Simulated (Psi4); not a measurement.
## Single-point calculation, with input and output: C₂H₂S

System: C₂H₂S.
Method: HF/def2-SVPD, RHF (Psi4 1.11).

The geometry comes from this level: PBE0-D4/def2-TZVP.

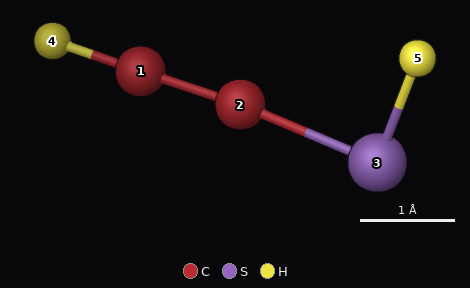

The input geometry (ball-and-stick view, seen at a tilt; atoms are numbered from 1 in the order of the input). Bond lengths as drawn: C–C 1.20 Å, C–H 1.06 Å, C–S 1.68 Å and H–S 1.35 Å.

Input (job.py)
```python
import psi4

psi4.set_memory('1600 MB')
psi4.set_num_threads(1)
psi4.set_output_file('psi4.out', False)

with open('c2h2s.xyz') as f:
    atoms = ''.join(f.readlines()[2:])
molecule = psi4.geometry('0 1\n' + atoms + 'symmetry c1\nno_reorient\nno_com')

options = {'puream': True, 'e_convergence': 1e-09, 'd_convergence': 1e-08, 'scf_type': 'pk'}
psi4.set_options(options)

energy_value, wavefunction = psi4.energy('hf/def2-SVPD', return_wfn=True)
psi4.oeprop(wavefunction, 'QUADRUPOLE', 'MULLIKEN_CHARGES', 'DIPOLE')
print(f'total energy {energy_value:.8f} hartree = {energy_value * 27.211386:.5f} eV')
```

File c2h2s.xyz
```
5
C2H2S
C     -1.196800    -0.342000     0.001900
C      0.000700    -0.223700     0.026100
S      1.678900    -0.197600     0.083400
H     -2.256800    -0.433400    -0.021800
H      1.823900     1.123100    -0.131000
```

Machine: 1 thread of Intel Xeon (Granite Rapids), 12 GiB of memory available, shared host.

Run as:
```bash
python job.py
```

What the program printed
```
Psi4 1.11 release

   => Loading Basis Set <=

    Name: DEF2-SVPD
    Role: ORBITAL
    Keyword: BASIS

         ---------------------------------------------------------
                                   SCF
                              RHF Reference
                        1 Threads,   1525 MiB Core
         ---------------------------------------------------------

  ==> Geometry <==

    Molecular point group: c1
    Full point group: C1

    Geometry (in Angstrom), charge = 0, multiplicity = 1:

       Center              X                  Y                   Z               Mass
    ------------   -----------------  -----------------  -----------------  -----------------
         C           -1.196800000000    -0.342000000000     0.001900000000    12.000000000000
         C            0.000700000000    -0.223700000000     0.026100000000    12.000000000000
         S            1.678900000000    -0.197600000000     0.083400000000    31.972071174400
         H           -2.256800000000    -0.433400000000    -0.021800000000     1.007825032230
         H            1.823900000000     1.123100000000    -0.131000000000     1.007825032230

  Running in c1 symmetry.

  Rotational constants: A =      3.55613  B =      0.14530  C =      0.13960 [cm^-1]
  Rotational constants: A = 106609.94582  B =   4356.10227  C =   4185.23560 [MHz]
  Nuclear repulsion =   78.999381575899974

  Charge       = 0
  Multiplicity = 1
  Electrons    = 30
  Nalpha       = 15
  Nbeta        = 15

  ==> Algorithm <==

  SCF Algorithm Type is PK.
  DIIS enabled.
  MOM disabled.
  Fractional occupation disabled.
  Guess Type is SAD.
  Energy threshold   = 1.00e-09
  Density threshold  = 1.00e-08
  Integral threshold = 1.00e-12

  ==> Primary Basis <==

  Basis Set: DEF2-SVPD
    Blend: DEF2-SVPD
    Number of shells: 35
    Number of basis functions: 83
    Number of Cartesian functions: 89
    Spherical Harmonics?: true
    Max angular momentum: 2

  ==> Integral Setup <==

  Using in-core PK algorithm.
   Calculation information:
      Number of atoms:                   5
      Number of AO shells:              35
      Number of primitives:             61
      Number of atomic orbitals:        89
      Number of basis functions:        83

      Integral cutoff                 1.00e-12
      Number of threads:                 1

  Performing in-core PK
  Using 12155682 doubles for integral storage.
  We computed 192858 shell quartets total.
  Whereas there are 198765 unique shell quartets.

  ==> DiskJK: Disk-Based J/K Matrices <==

    J tasked:                  Yes
    K tasked:                  Yes
    wK tasked:                  No
    Memory [MiB]:             1144
    Schwarz Cutoff:          1E-12

  Minimum eigenvalue in the overlap matrix is 4.0225538575E-05.
  Reciprocal condition number of the overlap matrix is 5.8047753480E-06.
    Using symmetric orthogonalization.

  ==> Pre-Iterations <==

  SCF Guess: Superposition of Atomic Densities via on-the-fly atomic UHF (no occupation information).

   -------------------------
    Irrep   Nso     Nmo
   -------------------------
     A         83      83
   -------------------------
    Total      83      83
   -------------------------

  ==> Iterations <==

                        Total Energy        Delta E     RMS |[F,P]|

   @RHF iter SAD:  -473.55938893457227   -4.73559e+02   0.00000e+00
   @RHF iter   1:  -474.10511723049422   -5.45728e-01   3.60608e-03 ADIIS/DIIS
   @RHF iter   2:  -474.15860687509252   -5.34896e-02   1.81605e-03 ADIIS/DIIS
   @RHF iter   3:  -474.17129427990380   -1.26874e-02   4.51769e-04 ADIIS/DIIS
   @RHF iter   4:  -474.17266730293989   -1.37302e-03   2.35909e-04 ADIIS/DIIS
   @RHF iter   5:  -474.17299031294931   -3.23010e-04   5.48200e-05 DIIS
   @RHF iter   6:  -474.17302281143765   -3.24985e-05   1.69815e-05 DIIS
   @RHF iter   7:  -474.17302650629534   -3.69486e-06   6.60527e-06 DIIS
   @RHF iter   8:  -474.17302737476865   -8.68473e-07   3.18874e-06 DIIS
   @RHF iter   9:  -474.17302765150566   -2.76737e-07   1.19820e-06 DIIS
   @RHF iter  10:  -474.17302769169623   -4.01906e-08   2.27651e-07 DIIS
   @RHF iter  11:  -474.17302769267246   -9.76229e-10   4.27447e-08 DIIS
   @RHF iter  12:  -474.17302769269554   -2.30784e-11   1.20769e-08 DIIS
   @RHF iter  13:  -474.17302769269713   -1.59162e-12   3.29791e-09 DIIS
  Energy and wave function converged.

  ==> Post-Iterations <==

    Orbital Energies [Eh]
    ---------------------

    Doubly Occupied:

       1A    -91.971584     2A    -11.269372     3A    -11.250280
       4A     -9.002484     5A     -6.690867     6A     -6.689253
       7A     -6.687141     8A     -1.081705     9A     -0.976730
      10A     -0.731758    11A     -0.650854    12A     -0.545022
      13A     -0.484828    14A     -0.407323    15A     -0.352073

    Virtual:

      16A      0.077611    17A      0.088676    18A      0.108188
      19A      0.118628    20A      0.126033    21A      0.143874
      22A      0.176736    23A      0.195238    24A      0.214661
      25A      0.238375    26A      0.245729    27A      0.268782
      28A      0.283741    29A      0.304610    30A      0.347277
      31A      0.369998    32A      0.371589    33A      0.384006
      34A      0.396068    35A      0.408003    36A      0.429982
      37A      0.435261    38A      0.462887    39A      0.464030
      40A      0.486123    41A      0.522238    42A      0.542174
      43A      0.547793    44A      0.563966    45A      0.568845
      46A      0.593334    47A      0.673827    48A      0.739535
      49A      0.829637    50A      0.853999    51A      0.905813
      52A      0.956677    53A      1.001077    54A      1.061788
      55A      1.063579    56A      1.135745    57A      1.170067
      58A      1.260319    59A      1.267303    60A      1.297344
      61A      1.320178    62A      1.335348    63A      1.378516
      64A      1.428134    65A      1.505851    66A      1.709802
      67A      1.748795    68A      1.758283    69A      1.788812
      70A      1.933729    71A      1.958997    72A      1.959634
      73A      1.999707    74A      2.169458    75A      2.197361
      76A      2.315768    77A      2.319226    78A      2.520509
      79A      2.568546    80A      3.094758    81A      3.112066
      82A      3.275290    83A      4.175774

    Final Occupation by Irrep:
              A
    DOCC [    15 ]
    NA   [    15 ]
    NB   [    15 ]

  @RHF Final Energy:  -474.17302769269713

   => Energetics <=

    Nuclear Repulsion Energy =             78.9993815758999745
    One-Electron Energy =                -808.7622680735995573
    Two-Electron Energy =                 255.5898588050024216
    Total Energy =                       -474.1730276926971328

Computation Completed

Properties will be evaluated at   0.000000,   0.000000,   0.000000 [a0]

Properties computed using the SCF density matrix

 Multipole Moments:

 ------------------------------------------------------------------------------------
     Multipole            Electronic (a.u.)      Nuclear  (a.u.)        Total (a.u.)
 ------------------------------------------------------------------------------------

 L = 1.  Multiply by 2.5417464519 to convert [e a0] to [Debye]
 Dipole X            :        -36.5195322           36.3827081           -0.1368241
 Dipole Y            :         11.4195015          -11.0853224            0.3341791
 Dipole Z            :         -2.6109804            2.5503744           -0.0606061
 Magnitude           :                                                    0.3661552

 ------------------------------------------------------------------------------------

	total time  =          2 seconds =       0.03 minutes

Properties will be evaluated at   0.000000,   0.000000,   0.000000 [a0]
OEProp: No title given, name of density matrix used for the following properties is 'SCF density'

 Multipole Moments:

 ------------------------------------------------------------------------------------
     Multipole            Electronic (a.u.)      Nuclear  (a.u.)        Total (a.u.)
 ------------------------------------------------------------------------------------

 L = 1.  Multiply by 2.5417464519 to convert [e a0] to [Debye]
 Dipole X            :        -36.5195322           36.3827081           -0.1368241
 Dipole Y            :         11.4195015          -11.0853224            0.3341791
 Dipole Z            :         -2.6109804            2.5503744           -0.0606061
 Magnitude           :                                                    0.3661552

 L = 2.  Multiply by 1.3450342976 to convert [e a0^2] to [Debye ang]
 Quadrupole XX       :       -236.7828278          221.8096397          -14.9731881
 Quadrupole XY       :          1.4361520            0.6192335            2.0553854
 Quadrupole XZ       :         -7.3962547            7.2744648           -0.1217899
 Quadrupole YY       :        -29.2603023           10.9844364          -18.2758659
 Quadrupole YZ       :          1.2052907           -1.5722886           -0.3669979
 Quadrupole ZZ       :        -21.3103212            0.4750735          -20.8352478
 Traceless XX        :       -140.9983440          144.0532565            3.0549125
 Traceless YY        :         66.5241815          -66.7719468           -0.2477653
 Traceless ZZ        :         74.4741625          -77.2813097           -2.8071472

 ------------------------------------------------------------------------------------
  Mulliken Charges: (a.u.)
   Center  Symbol    Alpha    Beta     Spin     Total
       1     C     3.34742  3.34742  0.00000 -0.69483
       2     C     2.57278  2.57278  0.00000  0.85444
       3     S     8.22428  8.22428  0.00000 -0.44857
       4     H     0.48266  0.48266  0.00000  0.03468
       5     H     0.37286  0.37286  0.00000  0.25428

   Total alpha = 15.00000, Total beta = 15.00000, Total charge = -0.00000
```

Standard output
```
total energy -474.17302769 hartree = -12902.90529 eV
```

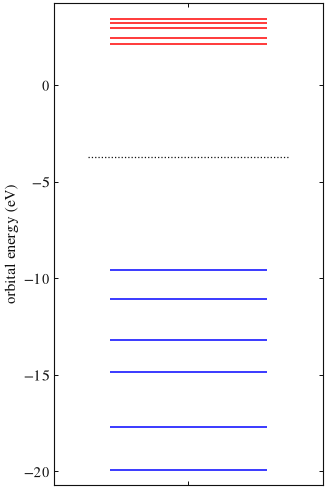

Orbital energies near the frontier; the dotted line parts filled from empty levels, and levels within 0.02 eV of each other stand side by side. Highest filled −9.58 eV, lowest empty 2.11 eV, 11.69 eV apart.

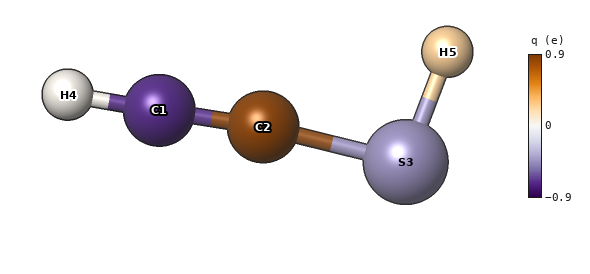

Mulliken charges, as the colour of each atom (ball-and-stick view, seen on its broad side; atoms are numbered from 1 in the order of the input). By element: C −0.69 to +0.85, S −0.45 and H +0.03 to +0.25 e.

Summary

```tsv
quantity	value
outcome	converged
total energy	−474.173028 hartree
basis functions	83
HOMO	−9.58 eV
LUMO	2.11 eV
dipole moment	0.93 D
wall time	2.8 s
peak memory	0.28 GiB
```
